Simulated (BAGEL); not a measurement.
# C2H4OS (SMILES CSC=O) at HF/3-21G (density fitting with qzvpp-jkfit)

Aim: the electronic atomisation energy of C2H4OS at HF/3-21G (density fitting with qzvpp-jkfit), from 5 runs. 

Program for the calculation: BAGEL 1.2.2.

12 further runs of the same task are left out: 12 set aside as unsound or not needed.

## (1) The system as given

C2H4OS: 8 atoms, total charge 0, spin state singlet. SMILES: `CSC=O`. The shape is that of a PBE0-D4/def2-TZVP optimisation. This is one conformer, not always the lowest.

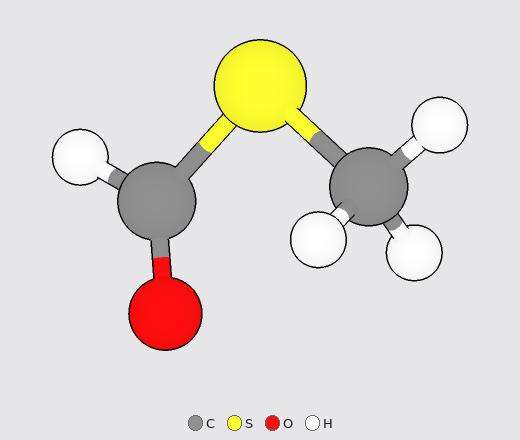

The structure, seen from a chosen angle (carbon grey, sulfur yellow, oxygen red, hydrogen white).

## (2) The energy at HF/3-21G (density fitting with qzvpp-jkfit)

File job.json:

```json
{ "bagel": [

{
  "title": "molecule",
  "basis": "3-21g",
  "df_basis": "qzvpp-jkfit",
  "angstrom": true,
  "geometry": [
    { "atom": "C", "xyz": [   -0.497300,    1.057300,   -0.170400 ] },
    { "atom": "S", "xyz": [    0.479900,    0.191500,    1.061400 ] },
    { "atom": "C", "xyz": [    0.676200,   -1.345900,    0.247000 ] },
    { "atom": "O", "xyz": [    0.234900,   -1.626200,   -0.832400 ] },
    { "atom": "H", "xyz": [    0.055000,    1.125100,   -1.106300 ] },
    { "atom": "H", "xyz": [   -0.690600,    2.054400,    0.222800 ] },
    { "atom": "H", "xyz": [   -1.436700,    0.533500,   -0.339100 ] },
    { "atom": "H", "xyz": [    1.270900,   -2.046900,    0.861300 ] }
  ]
},
{ "title": "hf" },
{ "title": "print", "file": "orbitals.molden", "orbitals": true }

]}
```

Started as:

```bash
BAGEL_NUM_THREADS=1 BAGEL job.json > job.out
```

The program printed:

```text
* using 1 threads per process

  ===============================================================
  ===============================================================

  *** Geometry ***

  { "atom" : "C", "xyz" : [     -0.939761,      1.998007,     -0.322009 ] },
  { "atom" : "S", "xyz" : [      0.906880,      0.361883,      2.005755 ] },
  { "atom" : "C", "xyz" : [      1.277833,     -2.543382,      0.466762 ] },
  { "atom" : "O", "xyz" : [      0.443897,     -3.073073,     -1.573008 ] },
  { "atom" : "H", "xyz" : [      0.103935,      2.126131,     -2.090604 ] },
  { "atom" : "H", "xyz" : [     -1.305045,      3.882253,      0.421031 ] },
  { "atom" : "H", "xyz" : [     -2.714970,      1.008169,     -0.640806 ] },
  { "atom" : "H", "xyz" : [      2.401653,     -3.868080,      1.627621 ] },

  Number of auxiliary basis functions:      427

  Since a DF basis is specified, we compute 2- and 3-index integrals:
    o Being stored without compression. Storage requirement is 0.008 GB

  Number of basis functions:       48
  Number of electrons      :       40

    * METHOD: MOLECULE                             0.18

  *** RHF ***

  === Nuclear Repulsion ===
   157.3496636510

      * DIIS with orbital gradients will be used.

  === RHF iteration (3-21g) ===
      0       -547.46224950          0.02626628           0.03
      1       -547.52005022          0.02275109           0.03
      2       -547.60253893          0.00197553           0.03
      3       -547.60493301          0.00067923           0.03
      4       -547.60534015          0.00033232           0.03
      5       -547.60544453          0.00009938           0.03
      6       -547.60544955          0.00002671           0.03
      7       -547.60544985          0.00000778           0.03
      8       -547.60544988          0.00000433           0.03
      9       -547.60544988          0.00000111           0.03
     10       -547.60544988          0.00000030           0.03
     11       -547.60544988          0.00000014           0.03
     12       -547.60544988          0.00000006           0.03
     13       -547.60544988          0.00000002           0.03
     14       -547.60544988          0.00000001           0.03
    * SCF iteration converged.

    * Permanent dipole moment:
           (   -0.005117,    -0.365669,    -0.294839) a.u.

    * METHOD: HF                                   0.54

    * METHOD: PRINT                                0.01

  ===============================================================
```

It took 0.97 s on 1 thread of Intel Xeon Platinum 8259CL at 2.50GHz (Skylake/Cascade Lake), shared host.

## (3) The C atom at the same level

File input.json:

```json
{ "bagel": [

{
  "title": "molecule",
  "basis": "3-21g",
  "df_basis": "qzvpp-jkfit",
  "angstrom": true,
  "geometry": [
    { "atom": "C", "xyz": [    0.000000,    0.000000,    0.000000 ] }
  ]
},
{
  "title": "uhf",
  "nopen": 2
},
{
  "title": "print",
  "file": "orbitals.molden",
  "orbitals": true
}

]}
```

Run the same way, it converges to -37.48108 Eh (log not shown).

## (4) The H atom, same level

File input.json:

```json
{ "bagel": [

{
  "title": "molecule",
  "basis": "3-21g",
  "df_basis": "qzvpp-jkfit",
  "angstrom": true,
  "geometry": [
    { "atom": "H", "xyz": [       0.000000,       0.000000,       0.000000 ] }
  ]
},

{ "title": "uhf", "nopen": 1 },

{ "title": "print", "file": "orbitals.molden", "orbitals": true }

]}
```

Run the same way, it converges to -0.49620 Eh (log not shown).

## (5) The O atom

File hf.json:

```json
{ "bagel": [

{
  "title": "molecule",
  "basis": "3-21g",
  "df_basis": "qzvpp-jkfit",
  "angstrom": "true",
  "geometry": [
    { "atom": "O", "xyz": [       0.000000,       0.000000,       0.000000 ] }
  ]
},

{ "title": "uhf", "nopen": 2 },

{ "title": "print", "file": "orbitals.molden", "orbitals": "true" }

]}
```

Run the same way, it converges to -74.39351 Eh (log not shown).

## (6) The S atom

File input.json:

```json
{ "bagel" : [

{
  "title" : "molecule",
  "basis" : "3-21g",
  "df_basis" : "qzvpp-jkfit",
  "angstrom" : true,
  "geometry" : [
    { "atom" : "S", "xyz" : [       0.000000,       0.000000,       0.000000 ] }
  ]
},

{ "title" : "uhf", "nopen" : 2 },

{ "title" : "print", "file" : "orbitals.molden", "orbitals" : true }

]}
```

Run the same way, it converges to -395.55134 Eh (log not shown).

## (7) Summary of results

At HF/3-21G (density fitting with qzvpp-jkfit):

| quantity | value |
| --- | --- |
| molecule: total energy | -547.60545 Eh |
| molecule: dipole moment | 1.19 D |
| molecule: HOMO energy | -10.25 eV |
| molecule: LUMO energy | 4.04 eV |
| molecule: HOMO–LUMO gap | 14.30 eV |
| C atom: total energy | -37.48108 Eh |
| C atom: dipole moment | 0.00 D |
| C atom: ⟨S²⟩ | 2.001 |
| H atom: total energy | -0.49620 Eh |
| H atom: dipole moment | 0.00 D |
| H atom: ⟨S²⟩ | 0.750 |
| O atom: total energy | -74.39351 Eh |
| O atom: dipole moment | 0.00 D |
| O atom: ⟨S²⟩ | 2.001 |
| S atom: total energy | -395.55134 Eh |
| S atom: dipole moment | 0.00 D |
| S atom: ⟨S²⟩ | 2.001 |
| electronic atomisation energy | 19.419 eV |

Taking the molecule apart into free atoms costs 19.42 eV (1874 kJ/mol), before zero-point energy and without spin-orbit coupling. Hartree–Fock lacks the correlation of the bonding pairs, which as a rule makes this value much too low; in minimal bases other errors can mask that. The basis has no polarisation functions, which makes bonds too weak.
